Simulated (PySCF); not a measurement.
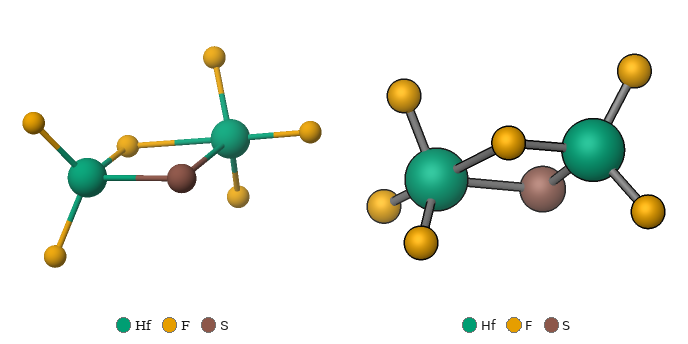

The same structure drawn twice, from different directions.

The species is neutral and a spin singlet. The geometry was computed by an optimisation with PBE0-D3(BJ)/def2-SVP. No frequency run is at hand to confirm it as a minimum.

What is the molecular formula?

Hf₂SF₆, 9 atoms: 2 hafnium, 1 sulfur and 6 fluorine.

How many bonds of each kind are drawn?

7 F–Hf, 2 Hf–S. Sticks follow a distance rule.

More results for the same structure follow; atom numbers are the same in all pictures, views and colours differ.

## Electronic properties

No frequency run is at hand to confirm it as a minimum. Properties computed with CAM-B3LYP/def2-SVPD, gas phase, core potentials on Hf (PySCF 2.14.0). Excitations: vertical, linear response.

Predict the main results.

- dipole moment: 2.96 D
- HOMO energy (Kohn–Sham orbital): −10.04 eV
- LUMO energy (Kohn–Sham orbital): −1.82 eV
- HOMO–LUMO gap: 8.23 eV
- mean static polarisability: 89.4 bohr³
- lowest vertical singlet excitation: 4.63 eV
- its oscillator strength: 0.000
- brightest of the 10 lowest singlets: 6.19 eV
- its oscillator strength: 0.06

## Quadrupole coupling

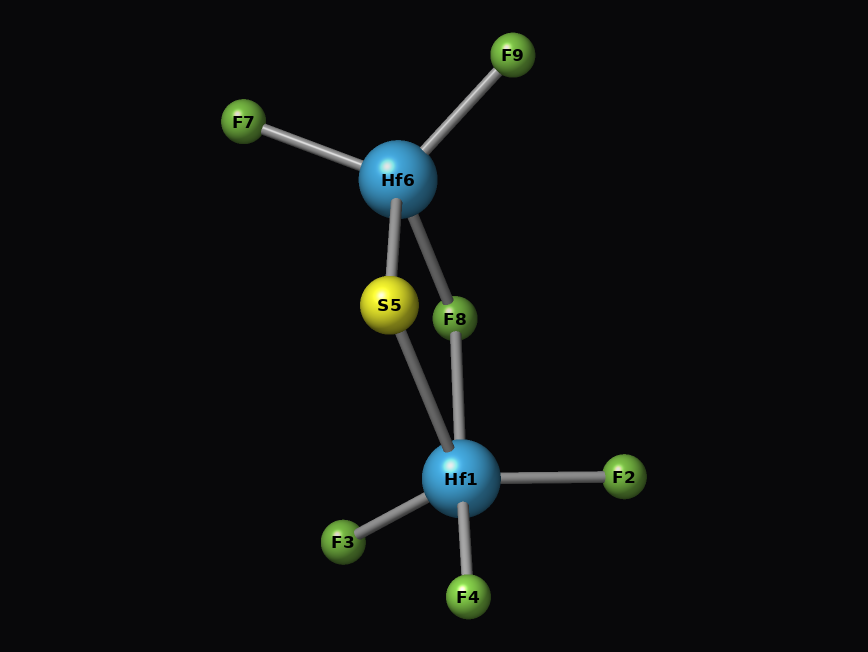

No frequency run is at hand to confirm it as a minimum. Electric field gradients from the ground-state density, PBE0/pcSseg-1 (def2-TZVP on Hf), core potentials on Hf (PySCF 2.14.0), non-relativistic apart from any core potentials.

Give the largest field-gradient component, the quadrupole coupling constant and the asymmetry for 33S at S5 (Q = −67.81 mb).

```tsv
atom	V_zz (a.u.)	e²qQ/h (MHz)	η
S5	0.344	−5.48	0.62
```

## NMR shielding

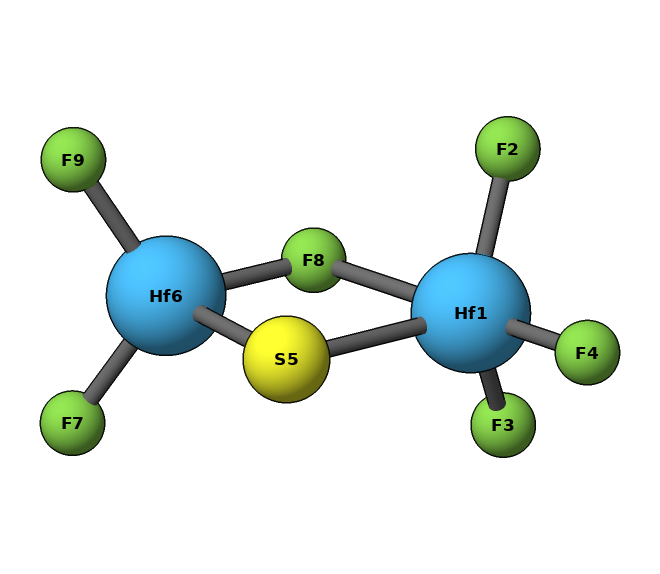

No frequency run is at hand to confirm it as a minimum. Properties computed with GIAO B3LYP/pcSseg-1 (def2-TZVP on Hf) NMR shielding, non-relativistic, gas phase, but for def2 core potentials on Hf (PySCF 2.14.0). Principal shieldings σ11 ≤ σ22 ≤ σ33, span Ω = σ33 − σ11, skew κ = 3(σiso − σ22)/Ω.

Give the shielding tensors of the S atoms.

```
atom    σ11    σ22    σ33   σiso      Ω     κ
  S5  −93.1  128.5  489.5  175.0  582.7  0.24
```

Shieldings and span in ppm.

Wall-clock times with 9 atoms in the input: B3LYP/pcSseg-1 Hf:def2-TZVP NMR shielding, 58 s; PBE0/pcSseg-1 Hf:def2-TZVP NMR shielding, 79 s; TDDFT CAM-B3LYP/def2-SVPD, 6.5 min; PBE0-D3(BJ)/def2-SVP geometry optimisation, 10 min. They ran on one thread of AMD EPYC. This isn't a like-for-like benchmark. The hosts were shared, so the times are rough.
